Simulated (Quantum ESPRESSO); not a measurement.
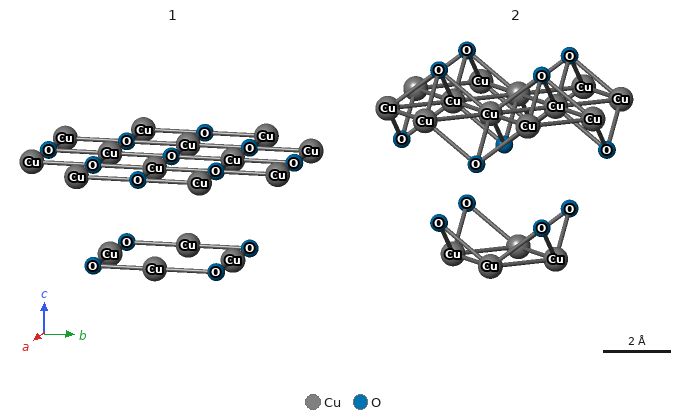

Two geometries of crystalline CuO (a generated structure, set up in P4/nmm), drawn at one scale. One is the start of a relaxation, the other its converged end. The picture is a ball-and-stick view of the atoms within 4.2 Å of the atom that moves most (axes of the cell of the calculation), seen slightly off an axis.

These are results of Kohn-Sham DFT of a periodic cell, LDA, GBRV 1.5 LDA (Quantum ESPRESSO 7.5), not measurements. (plane-wave cutoff 761.9 eV; k-point mesh 8 × 8 × 6; occupations fermi-dirac; smearing width 0.05 eV; no spin polarisation)

> Which geometry has the lower energy?

Structure 1 is the relaxed one. The run lets cell and atoms move. The largest moves relative to the cell, 0.82 Å, are those of O atoms. Cu stays in place. The volume changes by −5.4 %, with a = b 3.175 → 3.803 Å (+19.8 %), c 4.650 → 3.065 Å (−34.1 %). Near-neighbour distances that change, for instance: Cu–Cu 2.245 → 2.689 Å, Cu–O 2.015 → 1.902 Å. Among the angles between lasting bonds that change: O–Cu–O 104.0° → 180.0°, Cu–O–Cu 104.0° → 180.0°, O–Cu–O 112.3° → 90.0°. The space group (tolerance 0.01 Å) goes from P4/nmm (No. 129) to P4/mmm (No. 123). The energy falls by 697 meV per atom in 25 geometry steps. The largest force component goes from 1.6 to 0.0001 eV/Å. The pressure goes from 4.62 to 0.02 GPa. The run took 32 min on 1 thread of Arm Neoverse V2, on a shared host, peak memory 0.36 GiB.
